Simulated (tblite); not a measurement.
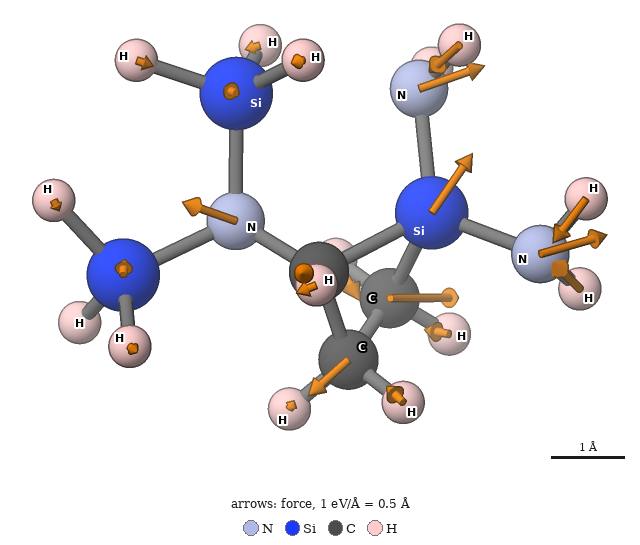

Starting geometry of C$_{3}$H$_{15}$N$_{3}$Si$_{3}$ with the computed forces as orange arrows. A ball-and-stick model, seen face on.

Level of theory: GFN2-xTB geometry optimisation, gas phase (tblite). 

Question: Is this structure relaxed? If not, where do the atoms go?

Answer: It isn't relaxed: the largest force vector, on a C atom, is 3.35 eV/Å. The final displacements have little in common with the starting forces (cosine between the two patterns 0.21). An H atom moves most after the best rigid fit: 2.25 Å. Largest moves by element: H 2.25 Å, C 1.13 Å, N 0.79 Å, Si 0.72 Å. Some distances before and after: N–Si 2.609 → 3.524 Å, Si–Si 3.179 → 3.464 Å, C–Si 1.842 → 1.926 Å, H–N 1.072 → 1.006 Å. Among the angles between lasting bonds that change: N–Si–C 109.9° → 126.5°, N–Si–N 118.7° → 103.5°, Si–C–N 111.0° → 125.7°. Among other motions, torsion angles change about C–C by about 65°, C–C by about 60°, C–Si by about 55°. After 223 geometry steps the energy has fallen by 180.9 kJ/mol. Cost: 11 s on 1 thread of Intel(R) Xeon(R) Processor @ 2.50GHz, on a shared host.
